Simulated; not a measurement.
# C2H5AlFNS: shift of H9 from C1 to S2, part 2 of 4

Wanted: the energy profile along the shift of H9 from C1 to S2, from relaxed end points and a band of images. SMILES of the start: CS[C]1(F)[NH][AlH]1.

RKS PBE0-D4/def2-SVP.

## (3) End point B

The second end starts from a geometry with the move made by hand.

Input file input.yaml:

```yaml
crystal:
  periodic: [false, false, false]
  atoms:
    - { symbol: C, position_ang: [-1.7617, 0.3602, -0.85] }
    - { symbol: S, position_ang: [-1.1205, 0.6995, 0.7943] }
    - { symbol: C, position_ang: [0.3351, -0.3147, 0.5092] }
    - { symbol: F, position_ang: [0.2393, -1.6338, 0.1834] }
    - { symbol: "N", position_ang: [1.3661, 0.3459, -0.3412] }
    - { symbol: Al, position_ang: [1.9162, 0.1584, 1.5272] }
    - { symbol: H, position_ang: [-1.9914, -0.6738, -0.997] }
    - { symbol: H, position_ang: [-1.0642, 0.7724, -1.6486] }
    - { symbol: H, position_ang: [-2.05218, 1.53819, 1.37134] }
    - { symbol: H, position_ang: [1.9121, -0.3634, -0.8286] }
    - { symbol: H, position_ang: [2.9912, -0.3928, 2.5916] }
basis:
  gaussian: { orbitals: def2-SVP }
hamiltonian:
  xc: pbe0
  dispersion: d4
relax:
  f_tol: 0.02
  max_steps: 50
output:
  orbitals: {}
```

Launch:

```
dft run input.yaml --threads 2 --pin off --max-ram 3072MiB --backend cpu --events-out ev --progress --plain --runs-dir out
```

What it wrote:

```text
Warning: RAYON_NUM_THREADS=2 ignored (pool sized by the plan → 2); use --threads N
The last accepted step is kept in <dir> (removed where the run ends without a failure and the disk answers)
Engine: dft, aarch64-unknown-linux-gnu
Functional definition: PBE0
  parameter a = 0.25
  parameter kappa = 0.804
  parameter beta = 0.06672455060314922
  exchange = (1 - a)*pbe_x(kappa = kappa, mu = beta*pi^2/3) + a*exact_x
  correlation = pbe_c(beta = beta)
1252 factors; integrals over basis functions are off by at most 4.1e-4 eV
mean field evaluation 1: about -23748.5701 eV, gradient 7.2e1 eV
mean field evaluation 2: about -23660.2044 eV, gradient 1.6e2 eV
mean field evaluation 4: about -23760.7562 eV, gradient 2.2e1 eV
mean field evaluation 8: about -23762.1794 eV, gradient 1.0e0 eV
mean field evaluation 16: about -23762.2277 eV, gradient 1.1e-3 eV
mean field -23762.22771971 eV, -873.2457620829 hartree, gradient 3.6e-5 eV, S^2 0.000000; 0 other end points of the search recorded, 0 dependent functions left out
the calculation of the forces begins
reference -23762.22775155 eV, -873.2457632531 hartree; 31, 31 occupied and 86, 86 virtual orbitals, 1252 factors
relax step   1: F+E_penalty+E_count = -23762.47316441 eV  Δ(F+E_penalty+E_count) = +0.000e0 eV  max|allowed force component| = 3.557e0 eV/Å  Δτ_max = 0.0000 Å  (35 SCF iters, accepted)
these checks for a lower state are left out or cut short: starts, cluster_reference, orbital_swaps, neighbouring_geometries, increment
1252 factors; integrals over basis functions are off by at most 4.5e-4 eV
mean field -23763.09623690 eV, -873.2776795011 hartree, gradient 1.6e-5 eV, S^2 0.000000; 0 other end points of the search recorded, 0 dependent functions left out
the calculation of the forces begins
reference -23763.09626930 eV, -873.2776806916 hartree; 31, 31 occupied and 86, 86 virtual orbitals, 1252 factors
relax step   2: F+E_penalty+E_count = -23763.34095460 eV  Δ(F+E_penalty+E_count) = -8.678e-1 eV  max|allowed force component| = 3.238e0 eV/Å  Δτ_max = 0.1985 Å  (44 SCF iters, accepted)
these checks for a lower state are left out or cut short: starts, cluster_reference, orbital_swaps, neighbouring_geometries, increment
1252 factors; integrals over basis functions are off by at most 4.8e-4 eV
mean field evaluation 32: about -23762.7390 eV, gradient 1.6e1 eV
mean field -23764.01917891 eV, -873.3115969942 hartree, gradient 1.0e-5 eV, S^2 0.000000; 0 other end points of the search recorded, 0 dependent functions left out
the calculation of the forces begins
reference -23764.01921162 eV, -873.3115981964 hartree; 31, 31 occupied and 86, 86 virtual orbitals, 1252 factors
relax step   3: F+E_penalty+E_count = -23764.26028757 eV  Δ(F+E_penalty+E_count) = -9.193e-1 eV  max|allowed force component| = 3.625e0 eV/Å  Δτ_max = 0.1952 Å  (43 SCF iters, accepted)
these checks for a lower state are left out or cut short: starts, cluster_reference, orbital_swaps, neighbouring_geometries, increment
1252 factors; integrals over basis functions are off by at most 5.2e-4 eV
mean field -23765.02567186 eV, -873.3485849280 hartree, gradient 4.7e-5 eV, S^2 0.000000; 0 other end points of the search recorded, 0 dependent functions left out
the calculation of the forces begins
reference -23765.02570446 eV, -873.3485861258 hartree; 31, 31 occupied and 86, 86 virtual orbitals, 1252 factors
relax step   4: F+E_penalty+E_count = -23765.26565191 eV  Δ(F+E_penalty+E_count) = -1.005e0 eV  max|allowed force component| = 2.987e0 eV/Å  Δτ_max = 0.1951 Å  (34 SCF iters, accepted)
these checks for a lower state are left out or cut short: starts, cluster_reference, orbital_swaps, neighbouring_geometries, increment
1252 factors; integrals over basis functions are off by at most 4.8e-4 eV
mean field -23765.77779309 eV, -873.3762248734 hartree, gradient 1.9e-5 eV, S^2 0.000000; 0 other end points of the search recorded, 0 dependent functions left out
the calculation of the forces begins
reference -23765.77782559 eV, -873.3762260677 hartree; 31, 31 occupied and 86, 86 virtual orbitals, 1252 factors
relax step   5: F+E_penalty+E_count = -23766.01863331 eV  Δ(F+E_penalty+E_count) = -7.530e-1 eV  max|allowed force component| = 1.592e0 eV/Å  Δτ_max = 0.1943 Å  (32 SCF iters, accepted)
these checks for a lower state are left out or cut short: starts, cluster_reference, orbital_swaps, neighbouring_geometries, increment
1252 factors; integrals over basis functions are off by at most 5.7e-4 eV
mean field -23766.27712895 eV, -873.3945751278 hartree, gradient 1.4e-5 eV, S^2 0.000000; 0 other end points of the search recorded, 0 dependent functions left out
the calculation of the forces begins
reference -23766.27716100 eV, -873.3945763056 hartree; 31, 31 occupied and 86, 86 virtual orbitals, 1252 factors
relax step   6: F+E_penalty+E_count = -23766.51868776 eV  Δ(F+E_penalty+E_count) = -5.001e-1 eV  max|allowed force component| = 1.222e0 eV/Å  Δτ_max = 0.2000 Å  (32 SCF iters, accepted)
these checks for a lower state are left out or cut short: starts, cluster_reference, orbital_swaps, neighbouring_geometries, increment
1252 factors; integrals over basis functions are off by at most 7.1e-4 eV
mean field evaluation 64: about -23766.5677 eV, gradient 2.8e-1 eV
mean field -23766.61027748 eV, -873.4068181104 hartree, gradient 1.5e-5 eV, S^2 0.000000; 0 other end points of the search recorded, 0 dependent functions left out
the calculation of the forces begins
reference -23766.61030938 eV, -873.4068192825 hartree; 31, 31 occupied and 86, 86 virtual orbitals, 1252 factors
relax step   7: F+E_penalty+E_count = -23766.85270754 eV  Δ(F+E_penalty+E_count) = -3.340e-1 eV  max|allowed force component| = 5.545e-1 eV/Å  Δτ_max = 0.1988 Å  (31 SCF iters, accepted)
these checks for a lower state are left out or cut short: starts, cluster_reference, orbital_swaps, neighbouring_geometries, increment
1252 factors; integrals over basis functions are off by at most 8.9e-4 eV
mean field -23766.74921704 eV, -873.4119240448 hartree, gradient 2.3e-5 eV, S^2 0.000000; 0 other end points of the search recorded, 0 dependent functions left out
the calculation of the forces begins
reference -23766.74924897 eV, -873.4119252183 hartree; 31, 31 occupied and 86, 86 virtual orbitals, 1252 factors
relax step   8: F+E_penalty+E_count = -23766.99152731 eV  Δ(F+E_penalty+E_count) = -1.388e-1 eV  max|allowed force component| = 5.133e-1 eV/Å  Δτ_max = 0.1985 Å  (31 SCF iters, accepted)
these checks for a lower state are left out or cut short: starts, cluster_reference, orbital_swaps, neighbouring_geometries, increment
1252 factors; integrals over basis functions are off by at most 8.8e-4 eV
mean field -23766.75912837 eV, -873.4122882796 hartree, gradient 1.4e-5 eV, S^2 0.000000; 0 other end points of the search recorded, 0 dependent functions left out
the calculation of the forces begins
reference -23766.75916031 eV, -873.4122894534 hartree; 31, 31 occupied and 86, 86 virtual orbitals, 1252 factors
relax step   9: F+E_penalty+E_count = -23767.00123069 eV  Δ(F+E_penalty+E_count) = -9.703e-3 eV  max|allowed force component| = 6.115e-1 eV/Å  Δτ_max = 0.1993 Å  (29 SCF iters, accepted)
these checks for a lower state are left out or cut short: starts, cluster_reference, orbital_swaps, neighbouring_geometries, increment
1252 factors; integrals over basis functions are off by at most 9.6e-4 eV
mean field -23766.79595991 eV, -873.4136418137 hartree, gradient 2.0e-5 eV, S^2 0.000000; 0 other end points of the search recorded, 0 dependent functions left out
the calculation of the forces begins
reference -23766.79599189 eV, -873.4136429890 hartree; 31, 31 occupied and 86, 86 virtual orbitals, 1252 factors
relax step  10: F+E_penalty+E_count = -23767.03779733 eV  Δ(F+E_penalty+E_count) = -3.657e-2 eV  max|allowed force component| = 7.286e-1 eV/Å  Δτ_max = 0.1942 Å  (30 SCF iters, accepted)
these checks for a lower state are left out or cut short: starts, cluster_reference, orbital_swaps, neighbouring_geometries, increment
1252 factors; integrals over basis functions are off by at most 9.3e-4 eV
mean field evaluation 96: about -23766.8169 eV, gradient 1.9e-5 eV
mean field -23766.81687103 eV, -873.4144102832 hartree, gradient 1.9e-5 eV, S^2 0.000000; 0 other end points of the search recorded, 0 dependent functions left out
the calculation of the forces begins
reference -23766.81690295 eV, -873.4144114562 hartree; 31, 31 occupied and 86, 86 virtual orbitals, 1252 factors
relax step  11: F+E_penalty+E_count = -23767.05921524 eV  Δ(F+E_penalty+E_count) = -2.142e-2 eV  max|allowed force component| = 2.181e-1 eV/Å  Δτ_max = 0.0517 Å  (30 SCF iters, accepted)
these checks for a lower state are left out or cut short: starts, cluster_reference, orbital_swaps, neighbouring_geometries, increment
1252 factors; integrals over basis functions are off by at most 1.0e-3 eV
mean field -23766.81728139 eV, -873.4144253636 hartree, gradient 1.2e-5 eV, S^2 0.000000; 0 other end points of the search recorded, 0 dependent functions left out
the calculation of the forces begins
reference -23766.81731334 eV, -873.4144265378 hartree; 31, 31 occupied and 86, 86 virtual orbitals, 1252 factors
relax step  12: F+E_penalty+E_count = -23767.06052056 eV  Δ(F+E_penalty+E_count) = -1.305e-3 eV  max|allowed force component| = 3.828e-1 eV/Å  Δτ_max = 0.1654 Å  (29 SCF iters, accepted)
these checks for a lower state are left out or cut short: starts, cluster_reference, orbital_swaps, neighbouring_geometries, increment
1252 factors; integrals over basis functions are off by at most 1.0e-3 eV
mean field -23766.83402973 eV, -873.4150408537 hartree, gradient 2.0e-5 eV, S^2 0.000000; 0 other end points of the search recorded, 0 dependent functions left out
the calculation of the forces begins
reference -23766.83406168 eV, -873.4150420280 hartree; 31, 31 occupied and 86, 86 virtual orbitals, 1252 factors
relax step  13: F+E_penalty+E_count = -23767.07779632 eV  Δ(F+E_penalty+E_count) = -1.728e-2 eV  max|allowed force component| = 1.317e-1 eV/Å  Δτ_max = 0.0822 Å  (31 SCF iters, accepted)
these checks for a lower state are left out or cut short: starts, cluster_reference, orbital_swaps, neighbouring_geometries, increment
1252 factors; integrals over basis functions are off by at most 1.1e-3 eV
mean field -23766.83739034 eV, -873.4151643539 hartree, gradient 2.1e-5 eV, S^2 0.000000; 0 other end points of the search recorded, 0 dependent functions left out
the calculation of the forces begins
reference -23766.83742230 eV, -873.4151655285 hartree; 31, 31 occupied and 86, 86 virtual orbitals, 1252 factors
relax step  14: F+E_penalty+E_count = -23767.08159321 eV  Δ(F+E_penalty+E_count) = -3.797e-3 eV  max|allowed force component| = 1.042e-1 eV/Å  Δτ_max = 0.0545 Å  (30 SCF iters, accepted)
these checks for a lower state are left out or cut short: starts, cluster_reference, orbital_swaps, neighbouring_geometries, increment
1252 factors; integrals over basis functions are off by at most 1.2e-3 eV
mean field -23766.83939301 eV, -873.4152379510 hartree, gradient 2.5e-5 eV, S^2 0.000000; 0 other end points of the search recorded, 0 dependent functions left out
the calculation of the forces begins
reference -23766.83942492 eV, -873.4152391235 hartree; 31, 31 occupied and 86, 86 virtual orbitals, 1252 factors
relax step  15: F+E_penalty+E_count = -23767.08432485 eV  Δ(F+E_penalty+E_count) = -2.732e-3 eV  max|allowed force component| = 1.013e-1 eV/Å  Δτ_max = 0.0616 Å  (30 SCF iters, accepted)
these checks for a lower state are left out or cut short: starts, cluster_reference, orbital_swaps, neighbouring_geometries, increment
1252 factors; integrals over basis functions are off by at most 1.3e-3 eV
mean field evaluation 128: about -23766.8400 eV, gradient 1.5e-1 eV
mean field -23766.84005621 eV, -873.4152623228 hartree, gradient 1.7e-5 eV, S^2 0.000000; 0 other end points of the search recorded, 0 dependent functions left out
the calculation of the forces begins
reference -23766.84008808 eV, -873.4152634942 hartree; 31, 31 occupied and 86, 86 virtual orbitals, 1252 factors
relax step  16: F+E_penalty+E_count = -23767.08521344 eV  Δ(F+E_penalty+E_count) = -8.886e-4 eV  max|allowed force component| = 8.101e-2 eV/Å  Δτ_max = 0.0227 Å  (30 SCF iters, accepted)
these checks for a lower state are left out or cut short: starts, cluster_reference, orbital_swaps, neighbouring_geometries, increment
1252 factors; integrals over basis functions are off by at most 1.3e-3 eV
mean field -23766.84032450 eV, -873.4152721825 hartree, gradient 2.3e-5 eV, S^2 0.000000; 0 other end points of the search recorded, 0 dependent functions left out
the calculation of the forces begins
reference -23766.84035635 eV, -873.4152733527 hartree; 31, 31 occupied and 86, 86 virtual orbitals, 1252 factors
relax step  17: F+E_penalty+E_count = -23767.08560843 eV  Δ(F+E_penalty+E_count) = -3.950e-4 eV  max|allowed force component| = 2.878e-2 eV/Å  Δτ_max = 0.0132 Å  (26 SCF iters, accepted)
these checks for a lower state are left out or cut short: starts, cluster_reference, orbital_swaps, neighbouring_geometries, increment
1252 factors; integrals over basis functions are off by at most 1.3e-3 eV
mean field -23766.84038982 eV, -873.4152745828 hartree, gradient 1.5e-5 eV, S^2 0.000000; 0 other end points of the search recorded, 0 dependent functions left out
the calculation of the forces begins
reference -23766.84042165 eV, -873.4152757524 hartree; 31, 31 occupied and 86, 86 virtual orbitals, 1252 factors
relax step  18: F+E_penalty+E_count = -23767.08570646 eV  Δ(F+E_penalty+E_count) = -9.803e-5 eV  max|allowed force component| = 1.714e-2 eV/Å  Δτ_max = 0.0094 Å  (25 SCF iters, accepted)
1252 factors; integrals over basis functions are off by at most 1.3e-3 eV
mean field evaluation 160: about -23766.8404 eV, gradient 8.3e-4 eV
mean field -23766.84038982 eV, -873.4152745828 hartree, gradient 1.5e-5 eV, S^2 0.000000; 1 other end points of the search recorded, 0 dependent functions left out
the calculation of the forces begins
reference -23766.84042165 eV, -873.4152757524 hartree; 31, 31 occupied and 86, 86 virtual orbitals, 1252 factors
Total energy: -23767.08573829 eV, -873.4242909728 hartree
Atom 0 at    -1.258746     0.599224    -1.176685 Å, force    -0.007557     0.000429     0.013346 eV/Å
Atom 1 at    -0.999689     0.848445     0.433594 Å, force    -0.005424    -0.003101     0.001528 eV/Å
Atom 2 at     0.307692    -0.375378     1.005465 Å, force     0.017143     0.005995     0.004659 eV/Å
Atom 3 at    -0.346692    -1.573788     1.215586 Å, force    -0.006862    -0.006525     0.001149 eV/Å
Atom 4 at     1.349011    -0.414814     0.039969 Å, force    -0.003434    -0.007381    -0.000938 eV/Å
Atom 5 at     2.113119     0.030883     1.555584 Å, force    -0.003290     0.000694    -0.005997 eV/Å
Atom 6 at    -1.657731    -0.343213    -1.552895 Å, force     0.001754    -0.000998    -0.004051 eV/Å
Atom 7 at    -1.311249     1.509523    -1.771378 Å, force    -0.001223     0.003247    -0.003493 eV/Å
Atom 8 at    -1.961300     0.250287     1.234780 Å, force    -0.002557     0.004583    -0.010787 eV/Å
Atom 9 at     1.082683    -0.453489    -0.948093 Å, force     0.007783     0.002389     0.004056 eV/Å
Atom 10 at     3.452923     0.418412     2.275713 Å, force     0.003668     0.000666     0.000527 eV/Å
Dipole moment:     0.490886     0.180389     0.430304 e Å
```

Wall time 2.3 min (2 threads of Arm Neoverse N1, shared host); peak memory 0.29 GiB.

Step by step:

| step | energy from step 1 (eV) | largest force component (eV/Å) |
| --- | --- | --- |
| 1 | 0.0000 | 3.5571 |
| 2 | -0.8678 | 3.2378 |
| 3 | -1.7871 | 3.6247 |
| 4 | -2.7925 | 2.9868 |
| 5 | -3.5455 | 1.5924 |
| 6 | -4.0455 | 1.2224 |
| 7 | -4.3795 | 0.5545 |
| 8 | -4.5184 | 0.5133 |
| 9 | -4.5281 | 0.6115 |
| 10 | -4.5646 | 0.7286 |
| 11 | -4.5861 | 0.2181 |
| 12 | -4.5874 | 0.3828 |
| 13 | -4.6046 | 0.1317 |
| 14 | -4.6084 | 0.1042 |
| 15 | -4.6112 | 0.1013 |
| 16 | -4.6120 | 0.0810 |
| 17 | -4.6124 | 0.0288 |
| 18 | -4.6125 | 0.0171 |

Step 1 is the start.

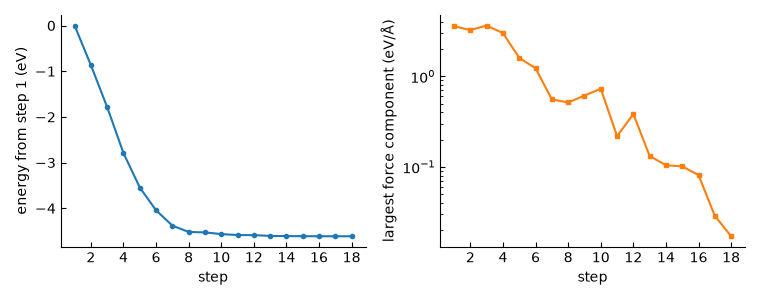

How energy and force went from step to step.

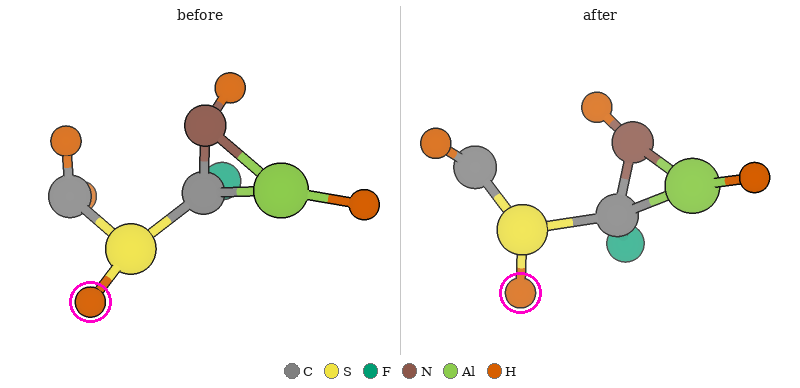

The structure before (left) and after (right), drawn at the same scale.

After: Bond lengths: C1–S2 1.650 Å, S2–C3 1.880 Å, C3–F4 1.382 Å, C3–N5 1.421 Å, C3–Al6 1.931 Å, N5–Al6 1.755 Å, C1–H7 1.090 Å, C1–H8 1.089 Å, S2–H9 1.387 Å, N5–H10 1.024 Å, Al6–H11 1.570 Å. Angles (14 of 18 angles, heavy atoms first): C1–S2–C3 107.9°, S2–C3–F4 106.4°, S2–C3–N5 108.7°, S2–C3–Al6 126.9°, F4–C3–N5 115.2°, F4–C3–Al6 125.6°, N5–C3–Al6 60.9°, C3–N5–Al6 74.0°, C3–Al6–N5 45.0°, C1–S2–H9 112.9°, C3–S2–H9 91.5°, S2–C1–H7 121.7°, S2–C1–H8 114.5°, C3–N5–H10 117.8°.

(Part 2 of 4 ends here.)
